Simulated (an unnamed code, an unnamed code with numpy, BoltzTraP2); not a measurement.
# Ba2SeO (invented, alpha-NaFeO2 type): polar coupling, polarons and model mobilities

Aim: how strongly do carriers in Ba2SeO (invented, alpha-NaFeO2 type) couple to the lattice, and what mobility can be expected? The cell was relaxed beforehand at this level; its volume lies 1.1 % over that of the starting entry.

Method: DFT PBE, scalar-relativistic, plane waves, PAW, in the unnamed code.

### 1. The structure

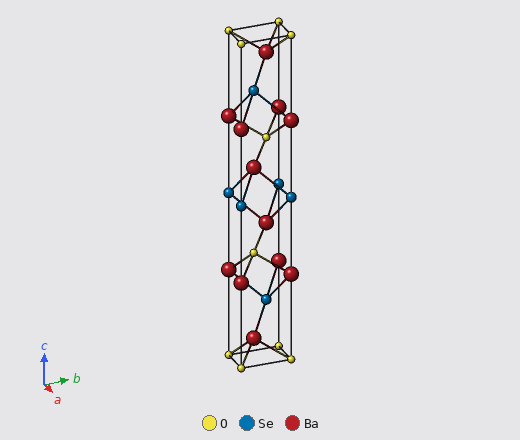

The starting structure, seen slightly off an axis (oxygen yellow, selenium blue, barium red). This picture shows the conventional cell, with its axes. Bonds to atoms that aren't drawn are left out. Some periodic images of atoms are drawn too.

### 2. Tight relaxation

The runs that follow take small differences, which need a base closer to rest than an ordinary relaxation gives.

The input, input.yaml:

```yaml
crystal:
  lattice:
    - [2.1405855767, 1.2358676589, 7.1574698824]
    - [-2.1405855767, 1.2358676589, 7.1574698824]
    - [0.0, -2.4717353178, 7.1574698824]
  atoms:
    - { symbol: O, position: [1.0, 0.0, 0.0] }
    - { symbol: Se, position: [0.5, 0.5, 0.5] }
    - { symbol: Ba, position: [0.263099385, 0.263099385, 0.263099385] }
    - { symbol: Ba, position: [0.736900615, 0.736900615, 0.736900615] }
kpoints:
  mp_grid: { grid: [9, 9, 9] }
hamiltonian:
  xc: pbe
scf:
  occupations: { method: fixed }
output:
  forces: true
  stress: true
  eigenvalues: true
relax:
  adjacent_minimum: "off"
  f_tol: 0.001
  max_steps: 60
  cell: { stress_tol: 0.01 }
```

The run is started by

```
$ dft run input.yaml --threads 2 --pin off --max-ram 5120MiB --backend cpu --events-out ev --progress --plain --runs-dir out
```

Numbers of over 12 decimals in the logs are rounded to 6 here.

What it wrote:

```text
[...]
cell:  # Å, volume = 113.6070 Å³
    - [2.140677, 1.235921, 7.156687]
    - [-2.140677, 1.235921, 7.156687]
    - [0, -2.471841, 7.156687]
  atoms:
    - { symbol: O, position: [1.000000, -1.1102230246251565e-16, -5.551115123125783e-17] }
    - { symbol: Se, position: [0.500000, 0.500000, 0.500000] }
    - { symbol: Ba, position: [0.263085, 0.263085, 0.263085] }
    - { symbol: Ba, position: [0.736915, 0.736915, 0.736915] }
[key lines of the parts left out:]
SCF converged after 9 iterations
Free energy (F): -17941.850248 eV
Fermi energy:    7.544706 eV
P = ⅓ Tr σ = -0.0016 GPa (-0.016 kbar)
```

The job ended after 18 s (2 threads of Intel Xeon 6975P-C (Granite Rapids), shared host; peak memory 0.62 GiB; 35 s of CPU time).

Little changed from the start: no atom moved by 0.005 Å and no cell edge by 0.1 %.

Numbers from this step:

| Property | Result |
| --- | --- |
| free energy | -17941.8502 eV |
| pressure | -0.001617 GPa |
| energy per atom | -4485.4626 eV |
| volume per atom | 28.40 Å³ |
| VBM k | 0, 0, 0 |
| CBM k | 0.1111, -0.4444, -0.4444 |
| gap on the ground-state mesh | 1.824 eV |
| direct gap on the ground-state mesh | 2.051 eV |

### 3. Effective masses

The curvature is taken from levels at small steps around each extremum, in 13 directions and at two step lengths.

The input, input.yaml:

```yaml
crystal:
  lattice:
    - [2.1406771205, 1.2359205117, 7.15668661]
    - [-2.1406771205, 1.2359205117, 7.15668661]
    - [0.0, -2.4718410235, 7.15668661]
  atoms:
    - { symbol: O, position: [1.0, 0.0, 0.0] }
    - { symbol: Se, position: [0.5, 0.5, 0.5] }
    - { symbol: Ba, position: [0.2630849788, 0.2630849788, 0.2630849788] }
    - { symbol: Ba, position: [0.7369150212, 0.7369150212, 0.7369150212] }
kpoints:
  mp_grid: { grid: [9, 9, 9] }
hamiltonian:
  xc: pbe
scf:
  occupations: { method: gaussian, width: 0.01 }
  n_extra_bands: 10
output:
  eigenvalues: true
  eigenstates:
    kpoints:
      - [0.0, -0.5, -0.5]
      - [0.002725595, -0.502725595, -0.5]
      - [0.001573623, -0.498426377, -0.503147246]
      - [0.009112176, -0.490887824, -0.490887824]
      - [0.003040006, -0.500814567, -0.502225439]
      - [0.000814567, -0.503040006, -0.497774561]
      - [0.008370568, -0.495484005, -0.493556718]
      - [-0.004515995, -0.508370568, -0.506443282]
      [... 151 more points cut here ...]
checkpoint:
  read: start.run
  write: ck
  compress: false
  write_wavefunctions: false
  write_every: 100000
```

What it wrote:

```text
Warning: checkpoint.read: basis.xc_grid differs: saved 2, current 1 (points along each axis for each point of the dense box; where the key is left out runs that use forces, runs that use the stress, dielectric runs by a finite field, finite-displacement phonons, runs of phonons.displacement_patterns under a GGA or a meta-GGA, phonons by method: dfpt, dielectric runs by the response, runs on support functions, runs on [...]
[...]
--- Band table (eV; the first three rows and the last of 85) ---
  k-point 0: bands = [... 17 lower, 6.0793, 7.0897, 7.5447, 7.5447, 10.3759, 11.3459, 11.3459, 11.4104, ... 6 higher]
  k-point 1: bands = [... 17 lower, 6.1784, 6.9341, 7.2031, 7.4711, 10.6828, 11.0663, 11.6007, 11.7387, ... 6 higher]
  k-point 2: bands = [... 17 lower, 6.2683, 6.6825, 6.8743, 7.3113, 10.6038, 11.2541, 11.8620, 12.2387, ... 6 higher]
  k-point 84: bands = [... 17 lower, 6.2092, 6.5512, 7.1767, 7.3125, 10.3907, 11.5768, 11.9257, 11.9973, ... 6 higher]
[key lines of the parts left out:]
SCF converged after 7 iterations
Free energy (F): -17941.850283 eV
Fermi energy:    8.456876 eV
```

Run time: 8.8 s. Hardware: 2 threads; peak memory 0.62 GiB; 17 s of CPU time.

Numbers from this step:

```yaml
free_energy: -17941.8503 eV
gap: 1.789 eV
least_direct_gap_at_the_extrema: 2.015 eV
```

Principal masses from central differences at 0.008 and 0.03 1/Å; none where several bands meet, where no mass tensor could be fitted or where the gap at the point is too small for a parabola. Band extrema:

```tsv
band	point	k1	k2	k3	valleys in the zone	degeneracy	E - E_VBM (eV)	direct gap there (eV)	m1 (m_e)	m2 (m_e)	m3 (m_e)	DOS mass of one valley (m_e)	conductivity mass (m_e)	non-parabolicity (1/eV)
conduction	F	0	-0.5	-0.5	3	1	1.789	2.015	0.319	0.395	1.41	0.562	0.47	-
valence	Γ	0	0	0	1	2	0	2.831	-	-	-	-	-	-
valence	F	0	-0.5	-0.5	3	1	-0.2262	2.015	-	-	-	-	-	-
```

The refined gap is 1.789 eV, 35 meV under the value on the ground-state mesh, which misses an extremum. Spin–orbit coupling is left out, and with these heavy atoms it can move the edges and change the masses.

### 4. Deformation potentials

Levels of different cells share no zero. Differences between bands need none; single edges are taken against a deep semicore band.

This step: DFT PBE, scalar-relativistic, plane waves, PAW (unnamed code with numpy post-processing).

Numbers from this step:

- modulus for uniform scaling (Voigt): 46.6 GPa
- conduction volume potential: 1.674 eV, from the deepest semicore band
- valence volume potential: -0.092 eV, from the deepest semicore band
- longitudinal constants: 64.2, 64.2, 80.9 GPa, along x, y and z of the run's Cartesian frame, ions relaxed
- effective acoustic potentials: 1.97, 1.96 eV, electrons and holes, as the scattering model takes them: the volume part, with a shear part where a uniaxial potential or b and d were obtained; below cubic symmetry the r.m.s. over the strain directions that were run, each counted once
- bulk modulus: 46.6 GPa
- volume deformation potential of the gap: 1.766 eV, dE_gap/dlnV
- pressure coefficient of the gap: -39.5 meV/GPa

Central differences at +-0.005; hydro per unit volume strain; mean over a degenerate set; potential at the nuclei: smooth potential under a Gaussian of 0.2 Å, mean over atoms; neither reference gives absolute potentials. Deformation, by row:

```tsv
strain	band	point	kx (Å⁻¹)	ky (Å⁻¹)	kz (Å⁻¹)	dE/d(strain), from the electrostatic potential at the nuclei (eV)	the same from the deepest semicore band (eV)	lowest branch less the mean (eV)	highest branch less the mean (eV)
hydro	conduction	F	0.734	0.424	-0.293	-	1.674	-	-
hydro	valence	Γ	0	0	0	-	-0.092	0	0
xx	conduction	F	0.734	0.424	-0.293	-	3.376	-	-
xx	conduction	F	0	-0.847	-0.293	-	0.568	-	-
xx	valence	Γ	0	0	0	-	-0.831	-2.263	2.263
zz	conduction	F	0.734	0.424	-0.293	-	0.165	-	-
zz	valence	Γ	0	0	0	-	1.362	0	0
```

One per cent more volume, by uniform scaling, moves the gap of 1.79 eV by +18 meV.

### 5. Zone-centre phonons and dielectric response

The response to fields and displacements at Γ gives ε∞, the Born charges and the optical modes.

This step: DFT PBE, scalar-relativistic, plane waves, PAW (unnamed code).

input.yaml, the sections that differ from step 3:

```yaml
scf:
  occupations: { method: fixed }
output:
  eigenvalues: true
phonons:
  method: dfpt
  dielectric: true
  rigid_motions: translations
# crystal, kpoints, hamiltonian: as in step 3
# checkpoint: removed
```

What it wrote:

```text
[...]
Crystal: 4 atoms, lattice volume = 113.607 Å³
Basis set: ecut = 420 eV, 2201 PW (Γ), exchange–correlation on 108×108×108 points (8 copies of the dense FFT grid, shifted against one another)
Bands: 26, of which v1, the nominal top of the filled ones, is band 21 counted from 1 (20 counted from 0)
Symmetry: 12 space group operations
k-points: 205 of 729 (irreducible under 2 space group operations, time reversal used)
[...]
optical modes at Γ + LO–TO along q̂ = [1.0000, 0.0000, 0.0000]:
      ω (cm⁻¹)  modes    IR ((D/Å)²/amu)
[...]
optical modes at Γ + LO–TO along q̂ = [0.0000, 1.0000, 0.0000]:
      ω (cm⁻¹)  modes    IR ((D/Å)²/amu)
[...]
optical modes at Γ + LO–TO along q̂ = [0.0000, 0.0000, 1.0000]:
      ω (cm⁻¹)  modes    IR ((D/Å)²/amu)
[...]
120.05      2             0.3576
        137.25      1             0.0000
        180.42      1             1.8270
        313.56      1            15.3935
[key lines of the parts left out:]
SCF converged after 10 iterations
Free energy (F): -17941.850248 eV
Fermi energy:    7.544705 eV
```

Run time: 5.5 min. Hardware: 2 threads; peak memory 3.1 GiB; 11 min of CPU time.

This step gave:

```yaml
free_energy: -17941.8502 eV
point_group: -3m
```

ε∞:

```
5.09 0.00 0.00
0.00 5.09 0.00
0.00 0.00 5.10
```

ε₀ (ions relaxed, fixed cell):

```
95.70  0.00  0.00
 0.00 95.70  0.00
 0.00  0.00 23.51
```

Born charge (rows field, columns displacement) (e), principal values of the symmetric part by kind of site:

```tsv
atom	atoms with these values	low	middle	high	mean
O1	1	-2.98	-2.89	-2.89	-2.92
Se2	1	-2.54	-2.44	-2.44	-2.48
Ba3	2	2.67	2.67	2.76	2.70
```

In full for O1:

```
-2.89  0.00  0.00
 0.00 -2.89  0.00
 0.00  0.00 -2.98
```

No LO-TO term; unit eigenvectors of the mass-weighted matrix. Modes at Γ, with each element's share of the kinetic energy:

```tsv
mode	frequency (cm⁻¹)	symmetry	O %	Se %	Ba %
1	0.0	-	4	21	74
2	0.0	-	4	21	74
3	0.0	-	4	21	74
4	57.6	-	66	17	17
5	57.6	-	66	17	17
6	59.0	-	0	0	100
7	59.0	-	0	0	100
8	112.6	A2u	17	58	26
9	120.1	Eu	30	62	8
10	120.1	Eu	30	62	8
11	137.2	A1g	0	0	100
12	234.1	A2u	79	21	0
```

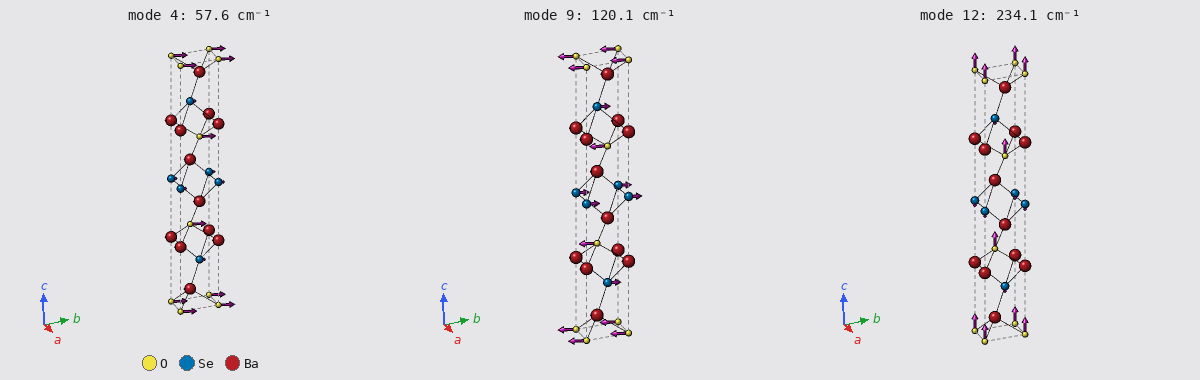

Displacement patterns of modes 4, 9 and 12 at Γ; arrows are exaggerated. Bonds to atoms that aren't drawn are left out. Some periodic images of atoms are drawn too.

The ions raise the dielectric constant from 5.09 to 71.6, as means over the axes. At Γ itself the modes leave out the LO-TO term; with it the longitudinal polar modes lie above their transverse partners.

### 6. Models fed with these numbers

The masses and dielectric data now enter closed formulas: Feynman's polaron for polar coupling, and, with the potentials and the stiffness, relaxation times for acoustic, polar and impurity scattering.

This step: DFT PBE, scalar-relativistic, plane waves, PAW (unnamed code with numpy post-processing).

Numbers from this step:

| Quantity | Value |
| --- | --- |
| electron hydrogenic level | 1.25 meV, effective-mass donor or acceptor, conductivity mass and static constant |
| electron bohr radius | 80.6 Å |
| hole hydrogenic level | 2.71 meV, effective-mass donor or acceptor, conductivity mass and static constant |
| hole bohr radius | 37.1 Å |
| Wannier exciton binding | 169, 0.854 meV, with eps_inf and with eps_static |

Parabolic valleys; elastic rates added, polar scattering with in-scattering (Rode's ladder). Electrons at 300 K, model:

```tsv
n = N_ionised (cm^-3)	mobility (cm²/Vs)	|S| (uV/K)	conductivity (S/cm)	power factor (uW/cm K²)
1.00e15	33.2	1080	0.00531	0.0062
1.00e16	33.2	882	0.0531	0.0413
1.00e17	33.1	684	0.531	0.248
1.00e18	32.9	486	5.26	1.24
1.00e19	31.4	295	50.4	4.39
1.00e20	31.6	136	506	9.38
```

Isotropic Froehlich model, one effective LO mode; binding, v, w, mass and radius near 0 K, while the mobility takes v and w at 300 K. Polarons, by row:

```tsv
carrier	Froehlich alpha	alpha hw (meV)	Feynman binding energy (meV)	v	w	model mass v²/w² (band masses)	radius (Å)	Hellwarth mobility at 300 K (cm²/Vs)
electron	2.8	90.9	95.1	3.34	2.54	1.73	21.1	15.8
hole	4.17	136	146	3.69	2.27	2.64	11.1	3.42
```

300 K, model. Mobility, electron, mobility against carriers:

```tsv
carriers (cm^-3)	mobility, electron, mobility (cm²/Vs)
1.0e15	33.2
1.0e16	33.2
1.0e17	33.1
1.0e18	32.9
1.0e19	31.4
1.0e20	31.6
```

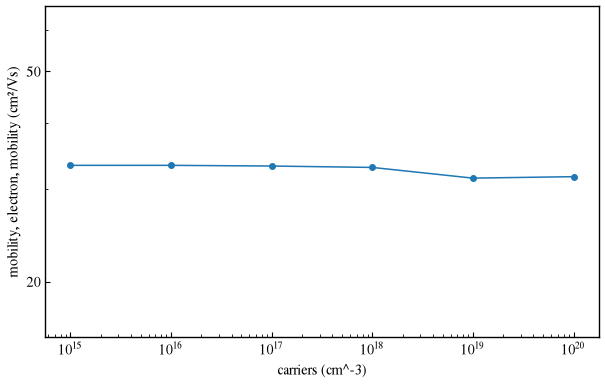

Mobility, electron, mobility against carriers.

Models at n = N_ionised = 1e16 cm^-3; no intervalley or optical deformation scattering. Electron mobility against temperature; values in cm²/Vs:

```tsv
temperature (K)	Hellwarth polaron	acoustic	polar optical	impurity	total
100	101	28800	636	3.5e5	617
150	38.1	15700	152	5.8e5	150
200	24.2	10200	71.1	8.4e5	70.5
300	15.8	5550	33.4	1.4e6	33.2
400	12.8	3600	23.4	2.1e6	23.3
500	11.3	2580	19.2	2.8e6	19
700	9.59	1560	15.2	4.3e6	15
```

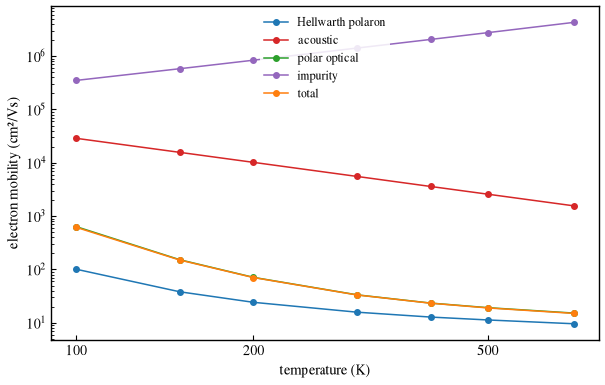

Electron mobility against temperature.

Models at n = N_ionised = 1e16 cm^-3; no intervalley or optical deformation scattering. The hole mobility, Hellwarth polaron by temperature:

```tsv
temperature (K)	hole mobility, Hellwarth polaron (cm²/Vs)
100	21.2
150	7.91
200	5.05
300	3.42
400	2.89
500	2.63
700	2.34
```

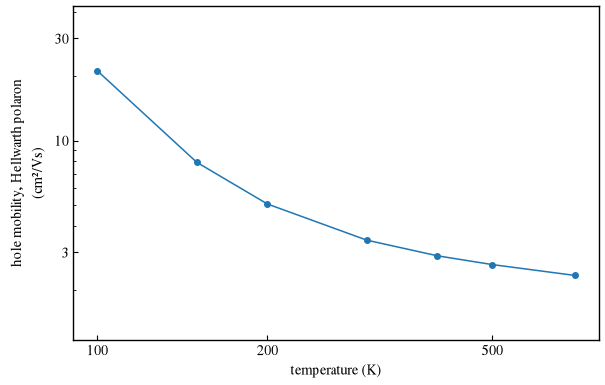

Hole mobility, Hellwarth polaron, plotted against temperature.

Formulas: α = (e²/4πε₀ħ)(1/ε∞ − 1/ε₀)√(m/2ħω) with the density-of-states mass of one valley; Feynman's variational v and w at temperature (Ōsaka), with Hellwarth's mobility on the conductivity mass; acoustic rate ∝ D² kT g(E)/C; Brooks–Herring impurities; elastic rates added at each energy, and the polar term solved with its in-scattering on Rode's ladder of energies E ± ħω; hydrogenic level 13.6 eV · m/ε₀² on the conductivity mass. The relaxation-time rows were computed again from the same inputs, since a first pass had left out the in-scattering and read low.

The models took:

| Property | Result |
| --- | --- |
| masses from | DFT PBE, scalar-relativistic, plane waves, PAW  |
| coupling from | DFT PBE, scalar-relativistic, plane waves, PAW  |
| ε∞ | 5.092  |
| ε static | 71.64  |
| LO energy | 32.51 meV, effective (Hellwarth-Biaggio B) |
| longitudinal modulus | 69.8 GPa |
| potential reference | deepest semicore band  |
| electron DOS mass | 0.562 m_e, one valley and band |
| electron conductivity mass | 0.47 m_e |
| electron valleys or bands | 3  |
| electron deformation potential | 1.97 eV (0.5 at least) |
| hole DOS mass | 1.25 m_e, one valley and band |
| hole conductivity mass | 1.02 m_e |
| hole valleys or bands | 2  |

### 7. Outcome

* electron polaron: α = 2.8, binding 95.1 meV, Hellwarth mobility (polar modes) 15.8 cm²/Vs at 300 K
* hole polaron: α = 4.17, binding 146 meV, Hellwarth mobility (polar modes) 3.42 cm²/Vs at 300 K
* electron mobility, model, 300 K, 1e17 cm⁻³: 33.1 cm²/Vs
* electron hydrogenic level: 1.25 meV, effective-mass donor or acceptor, conductivity mass and static constant
* electron bohr radius: 80.6 Å
* hole hydrogenic level: 2.71 meV, effective-mass donor or acceptor, conductivity mass and static constant
* hole bohr radius: 37.1 Å
* Wannier exciton binding: 169, 0.854 meV, with eps_inf and with eps_static

**Reading.** The relaxation-time mobilities include in-scattering, computed again from the inputs after a first pass without it. Both carriers couple with intermediate strength, and form large polarons of raised mass. No relaxation-time mobility is given for the hole: its polar coupling is too strong for a scattering picture. The continuum model cannot tell whether a carrier traps itself on a few atoms, as holes do in many halides and oxides. Two models stand side by side: the polaron model dresses the carrier and counts polar modes alone, while the relaxation-time model keeps the bare mass and adds acoustic and impurity scattering, so their mobilities need not agree. Hellwarth's formula also reads low where kT is well under the phonon energy, by about 3kT/2ħω. For electrons at 300 K and 1e16 cm⁻³ the polar optical scattering limits the model's mobility. The masses differ strongly by direction, which one averaged mobility hides. These are closed-form models on parabolic, isotropic bands, good for trends. They leave out intervalley, optical deformation and piezoelectric scattering, so where polar coupling is weak the mobilities can be several times too high, for holes up to ten times. Semilocal functionals usually give gaps that are too small, and light masses that are too light along with them. Spin–orbit coupling is left out, which can shift and split bands of the heavier elements. The structure was built on a prototype and is not known to exist; its stability against other structures was not tested. Below cubic symmetry pressure strains the axes unequally, so the pressure coefficient is built from the potentials along the axes and differs from −a/B.

[Launcher and loader lines and one remark on files are left out of these logs.]

[Logs are printed without paths, hosts, clocks, repeated set-up lines and the standing remarks that a program may print on its own settings, such as how far it seeks lower states.]

[Hosts, paths, dates, database ids (printed as entryN), source tags and the programs' standing remarks are cut or masked in the printed files.]
